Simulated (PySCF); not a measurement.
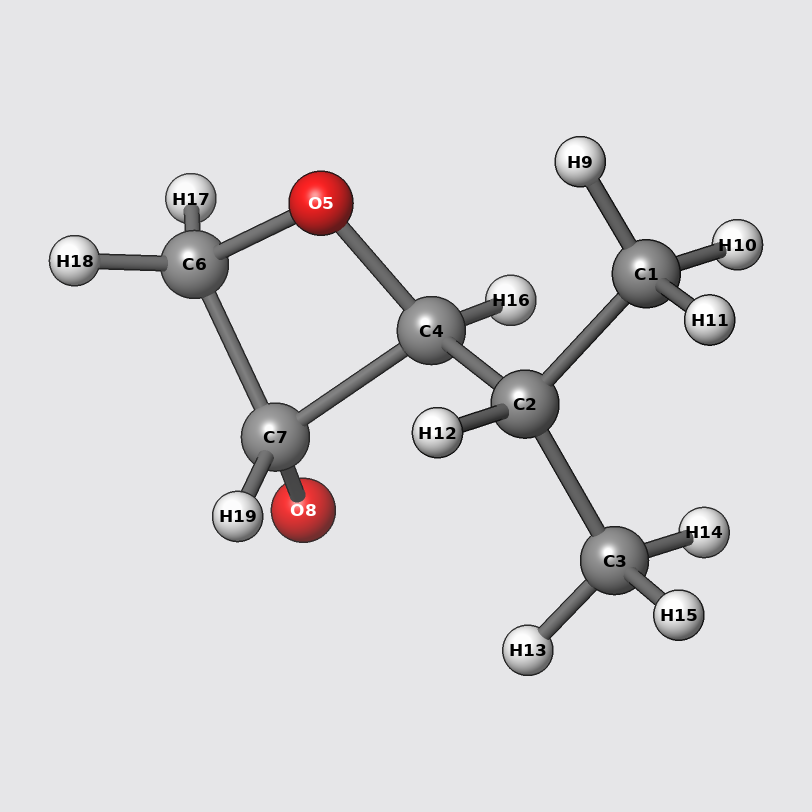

State: neutral, doublet. The geometry was computed by an optimisation with GFN2-xTB. No frequency run is at hand to confirm it as a minimum. Method: UKS B3LYP, pcH-1 on C H O, non-relativistic (PySCF 2.14.0).

Give the isotropic hyperfine couplings (Fermi-contact term alone) of C1, C2, C3, C4, O5, C6, C7, O8, H9, H10, H11, H12, H13, H14, H15, H16, H17, H18, H19.

```tsv
atom	isotope	a_iso (MHz)
C1	13C	15.5
C2	13C	−4.3
C3	13C	0.1
C4	13C	117.0
O5	17O	−0.2
C6	13C	23.8
C7	13C	−48.5
O8	17O	−40.0
H9	1H	−1.2
H10	1H	−0.3
H11	1H	11.0
H12	1H	1.4
H13	1H	0.7
H14	1H	−0.3
H15	1H	−0.7
H16	1H	−5.3
H17	1H	−2.2
H18	1H	24.1
H19	1H	118.1
```

Cost: the PySCF run behind this (19 atoms in its input) took 1.7 min of wall time on one thread of Arm Neoverse V2, with a peak memory of 0.97 GiB. The host was shared with other jobs, which can slow a run.
